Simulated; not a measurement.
## Single-point calculation, with input and output: GdSe

- system: GdSe (F-43m, 2 atoms in the cell)
- method: DFT PBE+U, scalar-relativistic, plane waves, PAW, Ueff = 6 eV on Gd f, spin-polarised

The structure was built on a prototype by a generator; it need not be a known phase. It belongs to a series of runs on one base structure; here: volume 34.149 Å³/atom. Figures and captions count atoms from 1; the log counts them from 0 in places.

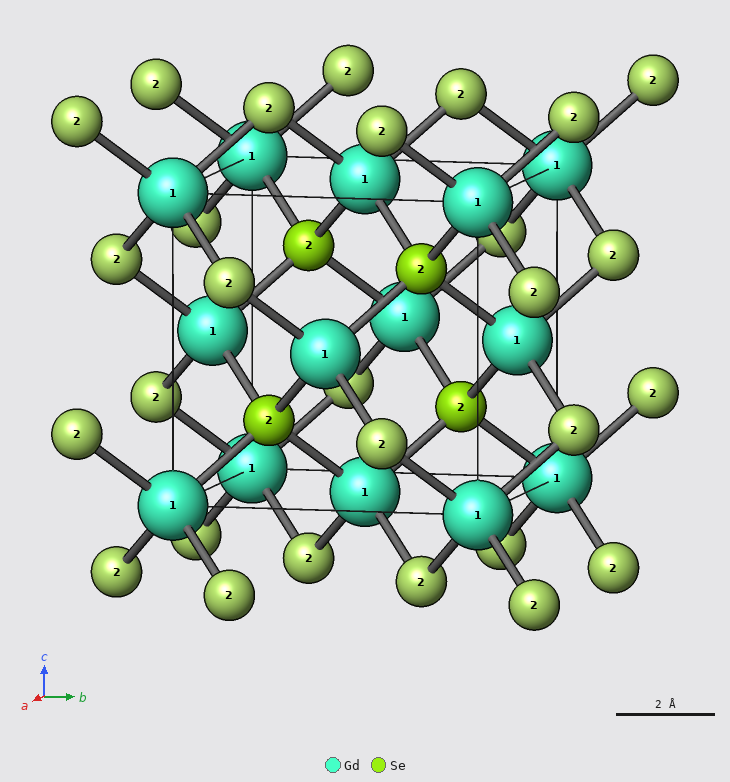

The structure as given in the input (ball-and-stick view of the cell 4 times as large as that of the calculation, set on its symmetry axes, seen slightly off an axis; neighbours outside the cell are drawn fainter; atoms are numbered from 1 in the order of the input). An atom can appear more than once, as a periodic image.

### Key numbers

- outcome: converged
- space group (tolerance 0.01 Å): F-43m (216)
- electrons treated: 34
- free energy: −14803.8408 eV
- Fermi energy: 9.495 eV
- gap on the k-point mesh: none (metallic)
- net moment of the cell: 7.43 μB
- integrated absolute moment: 7.54 μB
- pressure: −0.05 GPa
- largest force (length of the vector): under 0.001 eV/Å
- hardware: 2 threads of Arm Neoverse V2, 24 GiB of memory available, shared host
- wall time: 13 s (CPU time 26 s)
- peak memory: 0.44 GiB

### Notes

DFT+U on an f shell has many self-consistent states, and spin–orbit coupling is left out here.

### Input
```yaml
crystal:
  lattice:
    - [0.0, 3.2443505304, 3.2443505304]
    - [3.2443505304, 0.0, 3.2443505304]
    - [3.2443505304, 3.2443505304, 0.0]
  atoms:
    - { symbol: Gd, position: [0.0, 0.0, 0.0], spin: 7.81 }
    - { symbol: Se, position: [0.25, 0.25, 0.25] }
basis:
  ecutwfc: 420
  ecutrho_ratio: 4
kpoints:
  mp_grid: { grid: [8, 8, 8] }
hamiltonian:
  xc: pbe
  hubbard:
    sites:
      - { species: Gd, l: f, u_eff: 6.0, starting_ns: start.occupation_matrices }
    ns_hold: { iters: 6 }
scf:
  occupations: { method: gaussian, width: 0.05 }
  lower_state_search: "off"
output:
  forces: true
  stress: true
  eigenvalues: true
  populations: true
  hubbard: { sites: [{ species: Gd, l: f }] }
magnetization:
  spin_polarized: true
```

Launched with:
```bash
dft run input.yaml --threads 2 --pin off --max-ram 2662MiB --backend cpu --events-out ev --progress --plain --runs-dir out
```

### Log
```
Gd: projections on atomic orbitals take those of the free atom [Kr 4d10] 4f7 5s2 5p6 5d1 6s2, of charge +0.00 (hamiltonian.pseudopotentials.projection_atoms); the dataset's partial waves leave at most 2.5e-4 of an orbital's norm unspanned inside its sphere
Se: projections on atomic orbitals take those of the free atom [Ar] 3d10 4s2 4p4, of charge +0.00 (hamiltonian.pseudopotentials.projection_atoms); the dataset's partial waves leave at most 2.3e-6 of an orbital's norm unspanned inside its sphere
hamiltonian.hubbard.sites[].starting_ns: atoms 0 take their starting occupation matrices from start.occupation_matrices, whose run converged (SHA-256 )
Engine: dft, aarch64-unknown-linux-gnu
Pseudopotentials: kind: paw
Pseudopotential: Gd, paw, valence charge 18, recommended cutoff 420 eV (normal), Gd.paw
Pseudopotential: Se, paw, valence charge 16, recommended cutoff 420 eV (normal), Se.paw
Functional definition: PBE
  parameter kappa = 0.804
  parameter beta = 0.06672455060314922
  exchange = pbe_x(kappa = kappa, mu = beta*pi^2/3)
  correlation = pbe_c(beta = beta)
Crystal: 2 atoms, lattice volume = 68.299 Å³
Basis set: ecut = 420 eV, 1363 PW (Γ), exchange–correlation on 64×64×64 points (8 copies of the dense FFT grid, shifted against one another)
Bands: 26, of which v1, the nominal top of the filled ones, is band 17 counted from 1 (16 counted from 0)
Symmetry: 24 space group operations
Space group: F-43m (ITA 216), of the structure as read, at distance tolerance 4.1e-5 Å
Magnetic group: BNS 216.74 (UNI 1576), of the structure as read, at distance tolerance 4.1e-5 Å
k-points: 29 of 512 (time reversal used)
Non-local potential: Gd, projectors of the file, l = 0: 3, l = 1: 2, l = 2: 2, l = 3: 3
Non-local potential: Se, projectors of the file, l = 0: 2, l = 1: 2, l = 2: 3, l = 3: 1
PAW form: soft (Blöchl's): semilocal exchange-correlation on the pseudo side does not see the compensation charge
PAW one-centre angular grid: Gd, 590 points (default); XC on 64 Gauss nodes
PAW one-centre angular grid: Se, 590 points (default); XC on 64 Gauss nodes
Initial density: superposition of atomic densities (chi_scale 0.1, normalization cell, long waves kept (reshape's long-wave potential 0.00 eV rms))
Starting moments: Σ|m| = 7.81 μB on 1 of 2 sites
Initial wavefunctions: pseudopotential atomic-orbital guess
Functional: x = pbe(κ = 0.804, μ = 0.2195149727645171), c = pbe(β = 0.06672455060314922)
SCF iter   1: F=—  HF=-14801.945228 eV  |F-HF|=—  |Δ(HF+E_count)|=         —  Δρ=1.66e-1 (↑1.66e-1 ↓1.38e-1)  dr2=5.99e0  dr2_m=1.39e1  M=7.090 μB ∫|m|=7.446 μB  β_m=1.00  ethr=3.10e-3  ⟨swp⟩=5.7  Hψ=6096  notcnv=0
preconditioner: auto → Kerker (q_TF=auto, 2.429 Å⁻¹)  [metal: Δε(μ)=0.009 eV  Ē_g=8.822 eV  σ=0.050 eV  W_gap=0.10  n_scr=14 (ndim 8)  ℏωp=18.0 eV  f_vac=0.015  D(μ)=19.55/eV (n_scr^D=410)]
spin=Collinear: Kerker preconditioning applied to the charge; magnetization (m = ρ↑ − ρ↓) channel mixes plain (no charge-response kernel on spin).
SCF iter   2: F=—  HF=-14799.936063 eV  |F-HF|=—  |Δ(HF+E_count)|=    2.01e0  Δρ=5.88e-2 (↑3.67e-2 ↓5.88e-2)  dr2=1.24e0  dr2_m=1.17e0  M=7.558 μB ∫|m|=7.748 μB  β_m=1.00  ethr=3.10e-3  ⟨swp⟩=3.5  Hψ=3521  notcnv=0  defer=73
preconditioner: auto → none  [insulator: Δε(μ)=0.098 eV  Ē_g=8.846 eV  σ=0.050 eV  W_gap=0.82  n_scr=14 (ndim 8)  ℏωp=18.0 eV  f_vac=0.016  D(μ)=1.09/eV (n_scr^D=8)  ε∞_Penn≈5.1]
SCF iter   3: F=—  HF=-14800.388274 eV  |F-HF|=—  |Δ(HF+E_count)|=   4.52e-1  Δρ=1.16e-2 (↑1.16e-2 ↓1.16e-2)  dr2=2.78e-1  dr2_m=6.07e-3  M=7.526 μB ∫|m|=7.675 μB  β_m=1.00  ethr=3.10e-3  ⟨swp⟩=2.6  Hψ=2686  notcnv=0  defer=77
SCF iter   4: F=—  HF=-14802.174749 eV  |F-HF|=—  |Δ(HF+E_count)|=    1.79e0  Δρ=5.23e-3 (↑5.23e-3 ↓4.06e-3)  dr2=4.29e-2  dr2_m=7.63e-4  M=7.489 μB ∫|m|=7.617 μB  β_m=1.00  ethr=8.16e-4  ⟨swp⟩=2.6  Hψ=2919  notcnv=0  defer=79
SCF iter   5: F=—  HF=-14803.060009 eV  |F-HF|=—  |Δ(HF+E_count)|=   8.85e-1  Δρ=9.34e-4 (↑9.34e-4 ↓7.63e-4)  dr2=1.91e-3  dr2_m=5.68e-5  M=7.458 μB ∫|m|=7.579 μB  β_m=0.30  ethr=1.26e-4  ⟨swp⟩=2.9  Hψ=3280  notcnv=0  defer=79
Mixer restart at iter 5: flushing history
spin-set hold released at iteration 5 (site moments contracting): the magnetisation degrees of freedom join the quasi-Newton model from the next iteration; the mixer history was flushed
SCF iter   6: F=—  HF=-14803.454324 eV  |F-HF|=—  |Δ(HF+E_count)|=   3.94e-1  Δρ=8.61e-4 (↑8.61e-4 ↓7.32e-4)  dr2=5.59e-4  dr2_m=2.76e-4  M=7.455 μB ∫|m|=7.573 μB  β_m=0.65  ethr=5.61e-6  ⟨swp⟩=2.4  Hψ=2584  notcnv=0  defer=78
SCF iter   7: F=—  HF=-14803.841720 eV  |F-HF|=—  |Δ(HF+E_count)|=   3.87e-1  Δρ=1.97e-3 (↑1.97e-3 ↓2.67e-4)  dr2=2.13e-3  dr2_m=7.22e-4  M=7.436 μB ∫|m|=7.549 μB  β_m=0.65  ethr=1.64e-6  ⟨swp⟩=3.3  Hψ=3794  notcnv=0  defer=80
Mixer restart at iter 7: flushing history
SCF iter   8: F=—  HF=-14803.840918 eV  |F-HF|=—  |Δ(HF+E_count)|=         —  Δρ=5.25e-4 (↑2.51e-4 ↓5.25e-4)  dr2=4.08e-4  dr2_m=5.15e-5  M=7.440 μB ∫|m|=7.553 μB  β_m=0.65  ethr=1.64e-6  ⟨swp⟩=2.8  Hψ=2727  notcnv=0  defer=76
SCF iter   9: F=—  HF=-14803.840937 eV  |F-HF|=—  |Δ(HF+E_count)|=   1.90e-5  Δρ=5.46e-4 (↑5.46e-4 ↓1.51e-4)  dr2=3.78e-4  dr2_m=4.20e-5  M=7.435 μB ∫|m|=7.547 μB  β_m=0.54  ethr=1.20e-6  ⟨swp⟩=2.2  Hψ=2526  notcnv=0  defer=76
SCF iter  10: F=—  HF=-14803.840782 eV  |F-HF|=—  |Δ(HF+E_count)|=   1.54e-4  Δρ=1.30e-4 (↑1.30e-4 ↓1.29e-4)  dr2=5.46e-6  dr2_m=9.47e-6  M=7.436 μB ∫|m|=7.548 μB  β_m=0.66  ethr=1.11e-6  ⟨swp⟩=2.1  Hψ=2421  notcnv=0  defer=76
SCF iter  11: F=—  HF=-14803.840798 eV  |F-HF|=—  |Δ(HF+E_count)|=   1.63e-5  Δρ=3.55e-5 (↑3.55e-5 ↓3.48e-5)  dr2=2.02e-6  dr2_m=4.85e-7  M=7.434 μB ∫|m|=7.546 μB  β_m=0.56  ethr=1.60e-8  ⟨swp⟩=2.0  Hψ=2490  notcnv=0  defer=76
SCF iter  12: F=—  HF=-14803.840799 eV  |F-HF|=—  |Δ(HF+E_count)|=   5.83e-7  Δρ=1.80e-5 (↑1.77e-5 ↓1.80e-5)  dr2=7.74e-8  dr2_m=1.82e-7  M=7.433 μB ∫|m|=7.545 μB  β_m=0.78  ethr=2.94e-10  ⟨swp⟩=9.8  Hψ=8620  notcnv=0
SCF iter  13: F=—  HF=-14803.840802 eV  |F-HF|=—  |Δ(HF+E_count)|=   2.61e-6  Δρ=9.05e-6 (↑9.05e-6 ↓6.56e-6)  dr2=3.04e-8  dr2_m=2.72e-8  M=7.431 μB ∫|m|=7.543 μB  β_m=0.76  ethr=2.28e-10  ⟨swp⟩=6.8  Hψ=7190  notcnv=0
SCF iter  14: F=-14803.840802 eV  HF=-14803.840802 eV  |F-HF|=4.15e-8  |Δ(HF+E_count)|=   9.19e-8  Δρ=4.78e-6 (↑4.78e-6 ↓4.60e-6)  dr2=9.27e-9  dr2_m=1.18e-8  M=7.430 μB ∫|m|=7.542 μB  ethr=8.96e-11  ⟨swp⟩=5.0  Hψ=5624  notcnv=0
SCF 1 converged in 14 iterations: F = -14803.840802 eV  dr2 = 9.27e-9
  greatest PAW one-centre occupation: 1.000 electrons in one spin orbital (limit 2), on the Se atom at site 1 (counted from 0), in its partial waves of l = 2
```

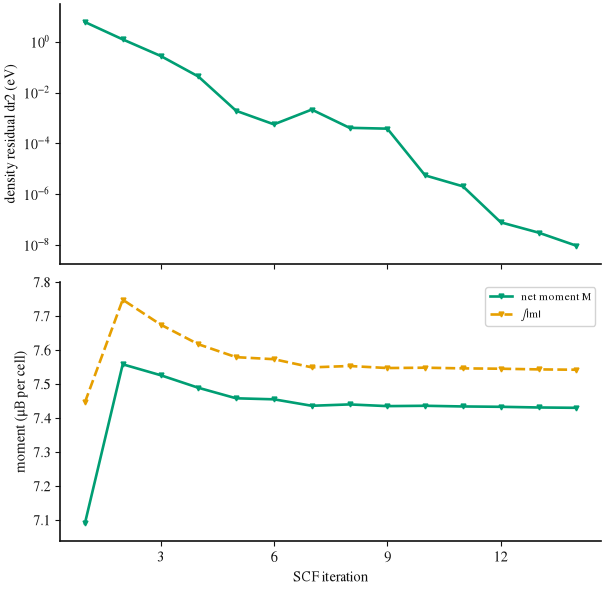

Convergence of the self-consistent field: density residual dr2 and magnetic moment against the SCF iteration. The residual comes down, with one marked jump up, by a factor of about 4, at step 7. The net moment goes from 7.1 to 7.4 μB per cell.

```
SCF converged after 14 iterations
Magnetization: 7.4305 μB (20.7152 up, 13.2848 down)
Absolute magnetization: 7.5379 μB (∫|ρ↑−ρ↓|, with the PAW one-centre terms)
Spin contamination: 0.0107 ħ² per cell (⟨S²⟩ above its minimum at these occupations)
Per-site moments (μB) at R_I (Å): [(7.123231838160448, 1.1589971159695163), (-0.0470036935497766, 1.1589971159695163)]
Free energy (F): -14803.840802 eV
Harris-Foulkes:  -14803.840802 eV  (|F-HF|=4.15e-8)
Internal energy: -14803.838953 eV  (E = F + TS)
E sigma→0 (E₀):  -14803.839878 eV
Entropy (-TS):   -0.001848 eV (-0.924 meV/atom)
Fermi energy:    9.494964 eV
--- Per-component energies (eV) ---
  E_band       = -513.261031
  E_kinetic    = 523.881784
  E_local      = -5241.326008  (includes V_loc(G=0)·N_el)
  E_nonlocal   = -311.558814
  E_hartree    = 2385.184260
  E_xc         = -338.825589
  E_vxc        = -352.797093  (∫ρ·V_xc dr)
  E_hubbard    = 0.064328  (on-site DFT+U / exact-exchange correction)
  E_vhub       = -20.919822  (the Hubbard potential's part of the band-sum identity)
  E_paw        = -8358.066002  (= ΣΔE_a)
  E_vpaw       = 119.087437  (= ΣTr[D̂ρ^β])
  E_aug_tail   = -0.000602  (compensation charges beyond the density's cutoff)
  E_ewald      = -3463.192311
  E_smearing   = -0.001848  (= −TS)
  E_closure    = 0.000000  (closes the sum)
  Σ components = -14803.840802   (vs F -14803.840802, Δ=0.00e0)
--- Specified on-site occupations, and those of the state reported ---
  electrons in the specified blocks: 7.0165 specified, 7.0162 found
  site 0 (l=f) ↓: largest change of an orbital's occupation 0.0006; electrons 0.0195 specified, 0.0188 found; spectral distance 0.0008
  site 0 (l=f) ↑: largest change of an orbital's occupation 0.0002; electrons 6.9970 specified, 6.9973 found; spectral distance 0.0002
--- Forces (eV/Å), atoms counted from 1 ---
  atom   1  Gd     0.00000000    -0.00000000    -0.00000000
  atom   2  Se    -0.00000000     0.00000000    -0.00000000
  max |Σ_I F_I| component: 1.53e-16 eV/Å
--- Stress (GPa, compression-positive) ---
       -0.045848       0.000000      -0.000000
        0.000000      -0.045848       0.000000
       -0.000000      -0.000000      -0.045848
  P = ⅓ Tr σ = -0.0458 GPa (-0.458 kbar)
--- Band table (eV; the first three rows and the last of 58) ---
  k-point 0 ↑: bands = ["-39.1708", "-39.1708", "-39.1708", "-39.1647", "-39.1647", "-37.2903", "-14.6354", "-14.6354", "-14.6354", "-4.8463", "-0.0103", "-0.0103", "-0.0103", "0.0267", "0.0267", "0.0267", "0.0769", "5.0098", "5.0098", "5.0098", "8.6156", "10.1289", "10.1289", "13.2510", "13.2510", "13.2510"]
  k-point 1 ↑: bands = ["-39.1710", "-39.1708", "-39.1708", "-39.1647", "-39.1647", "-37.2898", "-14.6510", "-14.6373", "-14.6373", "-4.7911", "-0.0100", "-0.0084", "-0.0084", "0.0235", "0.0235", "0.0268", "0.0743", "4.8292", "5.0578", "5.0578", "9.1126", "10.0410", "10.0410", "12.9012", "13.3457", "13.3457"]
  k-point 2 ↑: bands = ["-39.1713", "-39.1708", "-39.1708", "-39.1647", "-39.1647", "-37.2884", "-14.6882", "-14.6419", "-14.6419", "-4.6586", "-0.0080", "-0.0048", "-0.0048", "0.0171", "0.0171", "0.0270", "0.0647", "4.5660", "5.1661", "5.1661", "9.9842", "9.9842", "10.1062", "12.0426", "13.0893", "13.0893"]
  k-point 28 ↓: bands = ["-39.1807", "-39.1803", "-39.1803", "-39.1739", "-39.1738", "-34.1154", "-12.4420", "-12.3470", "-12.3279", "-4.2704", "4.9130", "5.0206", "5.8208", "9.2128", "10.4468", "11.2212", "11.2371", "11.2987", "11.3393", "11.3612", "11.3892", "11.4027", "11.9294", "12.5535", "13.5949", "15.6315"]
Occupation matrices written to [file]
--- Löwdin populations: 2 sites ---
  site symbol       q [e]    m [muB]
     0     Gd     17.5625     7.4804
     1     Se     16.3344    -0.0723
  spilling = 0.003032 (of n_electrons = 34.000000)
--- Occupation matrices: 1 shell (run DFT+U table (all-electron-ortho-atomic); ε = 3.80e-4) ---
  Gd0 f_4F: site group Td (-43m)
  Gd0 f_4F up     Tr n = 6.9973  λ = 0.999 1.000 1.000 1.000 1.000 1.000 1.000  [xyz 1.00 (A1 1.00) A1(1.00) | 6× z3 0.17 (T1 0.50) T1(0.50)]
  Gd0 f_4F dn     Tr n = 0.0188  λ = 0.002 0.002 0.002 0.002 0.002 0.002 0.006  [6× z3 0.17 (T1 0.50) T1(0.50) | xyz 1.00 (A1 1.00) A1(1.00)]
  specified occupation → Gd0 f_4F up: matrix, ‖Δ‖_F = 0.0002, Tr Δ = -0.0003, displaced = 0.0002, d_λ = 0.0002; orbital distance = 0.0000
  specified occupation → Gd0 f_4F dn: matrix, ‖Δ‖_F = 0.0008, Tr Δ = +0.0007, displaced = 0.0009, d_λ = 0.0008; orbital distance = 0.0000
  Tr n, λ and their labels are of the run-group-symmetrised matrices; stabiliser: 24 of 48 elements of G0×{1,Θ} (closed), max defect 3.9e-15 at τ = 8.1e-5
```

### File populations.tsv
```
# site	symbol	l	j	q_up	q_dn
# orbitals = lowdin
# n_electrons = 34.000000
# spilling = 0.003032
# projection_atom_Gd: [Kr 4d10] 4f7 5s2 5p6 5d1 6s2
# projection_atom_Se: [Ar] 3d10 4s2 4p4
0	Gd	0_5S	-	0.992776	0.994244
0	Gd	0_6S	-	0.257982	0.211044
0	Gd	1_5P	-	2.993749	2.990795
0	Gd	2_5D	-	1.278934	0.821936
0	Gd	3_4F	-	6.998039	0.023046
1	Se	0_4S	-	0.851231	0.851507
1	Se	1_4P	-	2.279890	2.351890
1	Se	2_3D	-	4.999941	4.999922
```

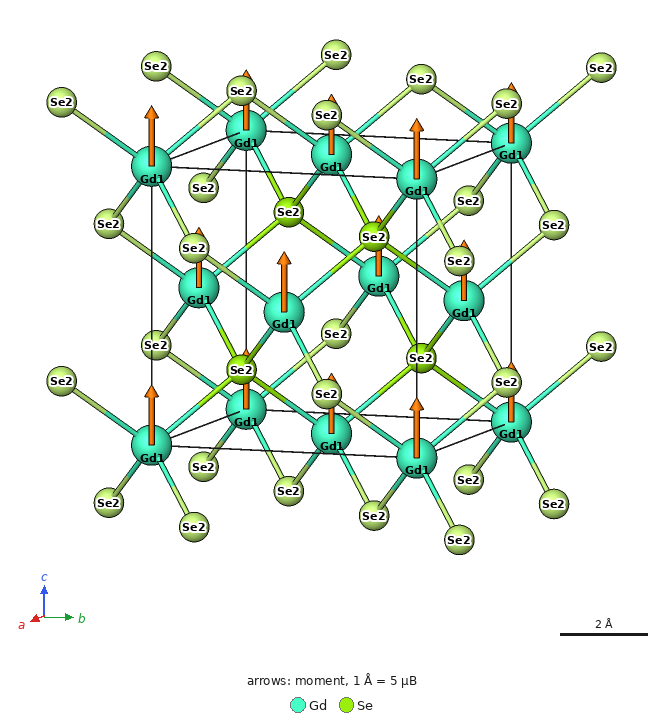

Magnetic moments of the sites as orange arrows (ball-and-stick view of the cell 4 times as large as that of the calculation, set on its symmetry axes, seen slightly off an axis; neighbours outside the cell are drawn fainter; atoms are numbered from 1 in the order of the input); small moments hardly show. The run is collinear, so the axis drawn is arbitrary. Site moments: Gd1 (7.12 μB). They are counted near the atoms and needn't add up to the moment of the cell.

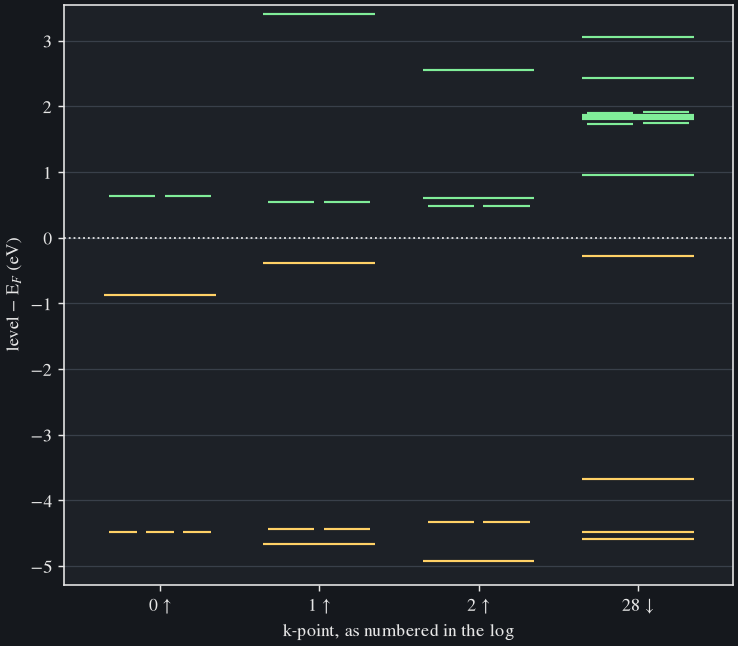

Kohn–Sham levels near the Fermi level (dotted) at the few k-points that the log prints; levels within 0.02 eV of each other stand side by side. The system is metallic on the full mesh.
